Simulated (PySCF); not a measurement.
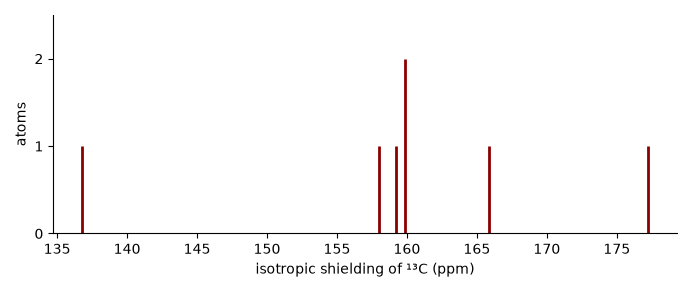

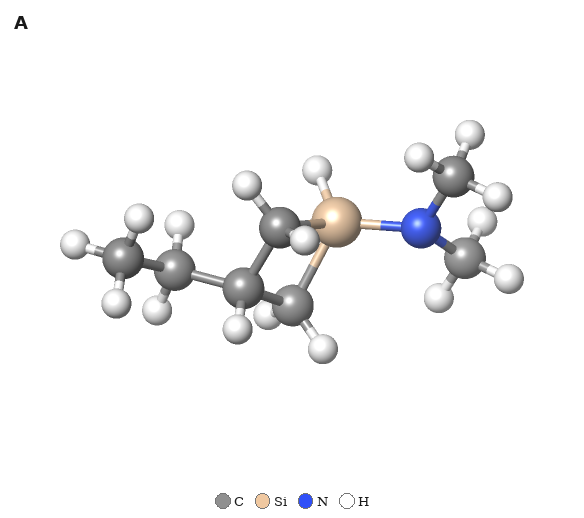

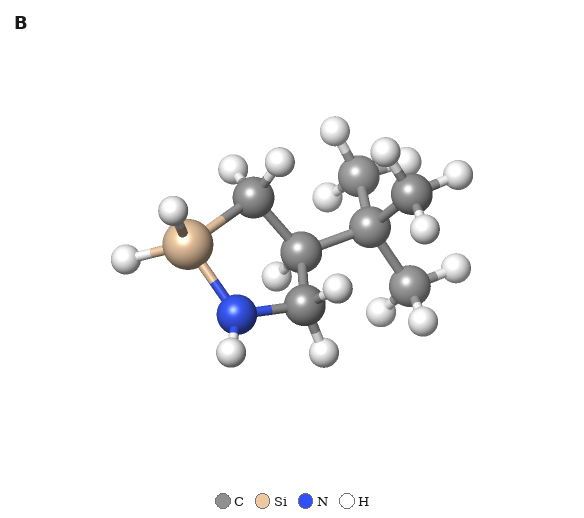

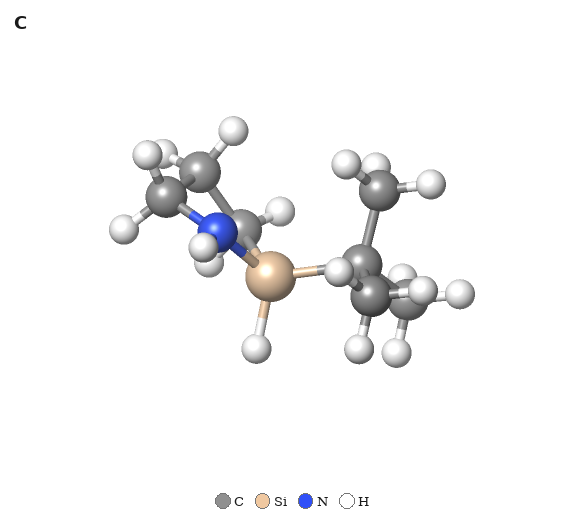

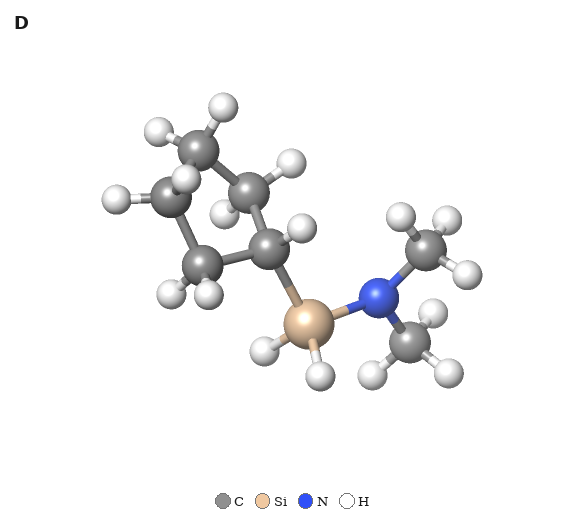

The sticks are computed shieldings of one of the molecules, for one fixed geometry (GFN2-xTB) with near-equal lines merged to their mean. Low shielding means a high chemical shift. Method: GIAO PBE0/pcSseg-1 NMR shielding, non-relativistic, gas phase (PySCF 2.14.0).

Question: Which molecule gives this pattern?

Answer: C, `CC(C)(C)[Si@@H]1CCCN1`. Its 7 C atoms give lines at 136.7, 158.0, 159.2, 159.9 (2 atoms), 165.9, 177.2 ppm.

The geometry is semi-empirical. Around Si such bond lengths and angles can be off by a tenth of an ångström or more and by several degrees, and values that hang on the shape move with them.

Timing: 4 timed runs behind this (PBE0/pcSseg-1 NMR shielding; inputs of 26 atoms) took 1.8 to 1.9 min of wall time each, on one thread of Arm Neoverse N1. The hosts were shared with other jobs.
